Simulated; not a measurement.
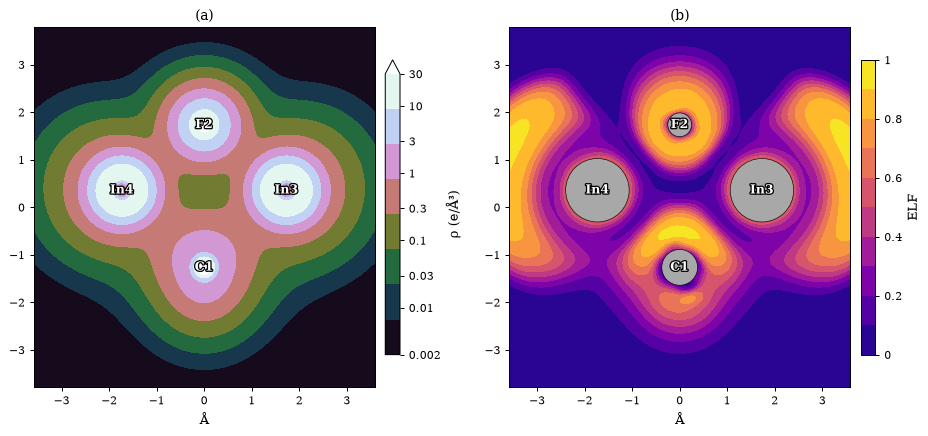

Figure. CH2FIn2 (doublet). (a) electron density; (b) electron localisation function on the plane of atoms In3, C1 and In4. Grey discs cover the atomic cores in the ELF map.

Geometry: B3LYP-D3(BJ)/def2-SVP; core potentials replace the inner electrons of In.

These are results of isolated molecule in a Gaussian basis; Kohn-Sham density functional theory, functional PBE0, not measurements.

Input file:

```
crystal:
  periodic: [false, false, false]
  atoms:
    - {symbol: C, position_ang: [-1.437159, -0.936210, -0.026888]}
    - {symbol: F, position_ang: [-0.499432, -0.473999, 2.783821]}
    - {symbol: In, position_ang: [0.051753, 0.631011, 0.949503]}
    - {symbol: In, position_ang: [-1.912803, -2.002307, 2.037961]}
    - {symbol: H, position_ang: [-2.321379, -0.477700, -0.513573]}
    - {symbol: H, position_ang: [-0.965257, -1.599363, -0.779560]}
basis:
  gaussian:
    orbitals: def2-TZVPD
magnetization:
  spin_polarized: true
  initial_magnetization: 1
hamiltonian:
  xc: {name: PBE0}
output: {forces: true, orbitals: {seedname: orbitals}}
```

Run with:

```sh
dft run input.yaml --threads 2 --pin off --max-ram 4350MiB --events-out events.jsonl --progress --plain --runs-dir runs
```

What do the fields say about this system?

Answer. The section cuts through C, F and In sites.
In–F (2.21 Å): ρ is about 0.41 e/Å³ halfway; the ELF is about 0.10 at the midpoint.
C–In (2.37 Å): ρ is about 0.43 e/Å³ halfway; the ELF peaks at about 0.90 in the valence shell of C, 0.7 Å from its nucleus, and drops to about 0.15 between the two atoms.
The ELF also peaks beside F2, away from the bonds: non-bonding electrons, paired or unpaired.

Time and hardware: the run behind this (6 atoms in its input) took 15 s of wall time on 2 threads of Arm Neoverse V2. The host was shared with other jobs. The program was a development build.
